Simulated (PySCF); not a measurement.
C₂H₇AlO, SMILES `C[Al](C)O`.

Computed with PySCF, r2SCAN/6-31+G*, geometry: GFN2-xTB. No frequency check shows the geometry to be a minimum.

Input script:

```python
import numpy as np
from pyscf import gto, scf, dft
from pyscf.scf import atom_ks, atom_hf
from scipy.linalg import block_diag

def solve(mol, dm0=None, hcore=None):
    mf = (dft.UKS if mol.spin else dft.RKS)(mol, xc='r2scan')
    mf.grids.level = 3
    mf = mf.density_fit(auxbasis='def2-universal-jkfit')
    mf.conv_tol, mf.max_cycle = 1e-8, 80
    if hcore is not None:
        mf.get_hcore = lambda *args: hcore
    mf.kernel(dm0)
    if not mf.converged:
        mf = mf.newton().run(mf.mo_coeff, mf.mo_occ, max_cycle=30)
    assert mf.converged, 'SCF not converged'
    return mf

mol = gto.M(atom='''
C      1.76851    -0.87979    -0.00093
Al     0.00023     0.05245     0.00480
C     -1.76720    -0.88202    -0.00093
O     -0.00167     1.69989    -0.00157
H      2.41658    -0.50776     0.79729
H      2.30715    -0.70584    -0.93637
H      1.68437    -1.96026     0.12351
H     -1.68169    -1.96239     0.12351
H     -2.41574    -0.51082     0.79729
H     -2.30606    -0.70876    -0.93637
H     -0.00208     2.64584    -0.00746
''', basis='6-31+g*', charge=0, spin=0, verbose=4)
mf = solve(mol)
mf.analyze()
# spherically averaged free atoms, for the promolecule
atm = atom_ks.get_atm_nrks(mol, xc='r2scan')
pro = block_diag(*[(atm[a[0]][2] * atm[a[0]][3]) @ atm[a[0]][2].T for a in mol._atom])
np.savez('result.npz', e=mf.e_tot, c=mf.mo_coeff, occ=mf.mo_occ, eps=mf.mo_energy, pro=pro, dip=mf.dip_moment(verbose=0), s2=mf.spin_square()[0])
```

Run with:

```sh
OMP_NUM_THREADS=1 python input.py
```

The run took 18 s on 1 thread of AMD EPYC 7R43 64-Core Processor (Zen 3), on a shared host, peak memory 0.42 GiB.

Partitions, critical points and surface values were worked out afterwards from this run's density.

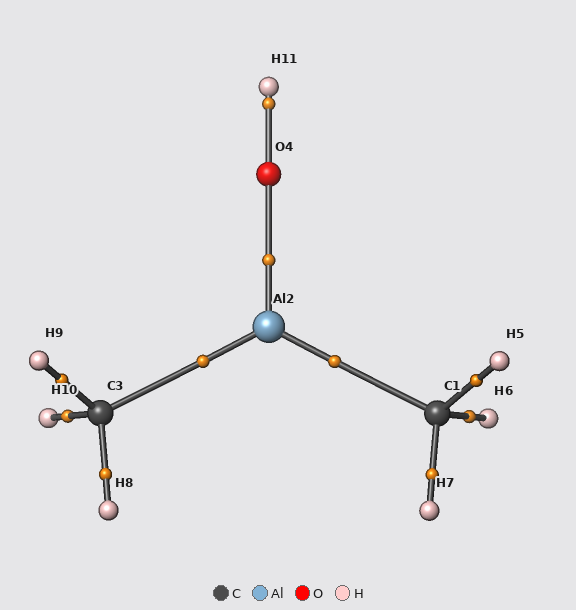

Molecular graph of the electron density (QTAIM): bond paths, bond critical points (orange), ring points (yellow, if any); weak paths are dashed.

> How many critical points of each kind are there, and does the count close?

11 nuclei, 10 bond, 0 ring and 0 cage critical points: 11 − 10 + 0 − 0 = 1, as the Poincaré–Hopf relation requires.

> Tabulate density, Laplacian, ellipticity and energy density at the bond critical points (atomic units).

| bond | length (Å) | ρ (a.u.) | ∇²ρ (a.u.) | ε | H (a.u.) |
| --- | --- | --- | --- | --- | --- |
| O4–H11 | 0.946 | 0.353 | −1.95 | 0.00 | −0.552 |
| C1–H7 (2 alike) | 1.091 | 0.263 | −0.83 | 0.03 | −0.253 |
| C3–H9 (2 alike) | 1.093 | 0.260 | −0.81 | 0.03 | −0.249 |
| C1–H6 (2 alike) | 1.093 | 0.260 | −0.81 | 0.03 | −0.249 |
| Al2–O4 | 1.647 | 0.100 | +1.09 | 0.03 | +0.023 |
| C1–Al2 (2 alike) | 1.999 | 0.077 | +0.30 | 0.08 | −0.017 |

> What kind of interaction is Al2–O4?

Closed-shell in type, a strong and largely ionic bond: ρ = 0.100, ∇²ρ = +1.09, H = +0.023 a.u.
